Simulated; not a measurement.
# States layer by layer in 1T-HfS₂ bilayer

The density of states of 1T-HfS₂ bilayer, projected onto the atoms of each layer (PBE-D3(BJ), 36 × 36 k-points in the plane). Symbols along the top name the layers, the dashed line is the valence edge. The brightest or darkest 1 % of values share one colour.

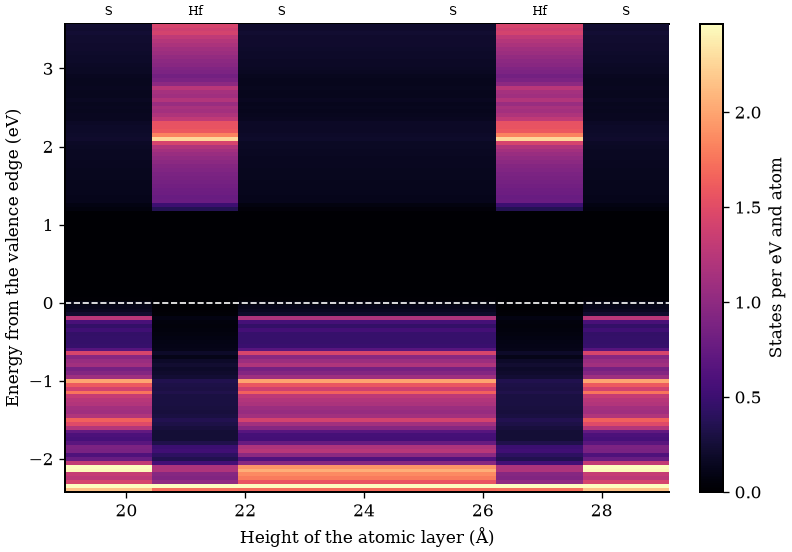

On this mesh of k-points the gap is 1.13 eV, and no layer has states in it. In the top 1 eV of the valence band the S layers at 19.7, 22.6, 25.5 and 28.4 Å have the most states per atom (0.64 per eV), in the lowest 1 eV of the conduction band the Hf layers at 21.2 and 27.0 Å (0.87). Spin–orbit coupling is left out.

Values given without a source come from calculations.

Cost of the run (SCF, bands and DOS, PBE-D3(BJ), HfS2, 6 atoms, k-mesh 36×36×1, cutoff 420 eV): 5.2 min of wall time on 4 threads of Arm Neoverse N1, shared host.
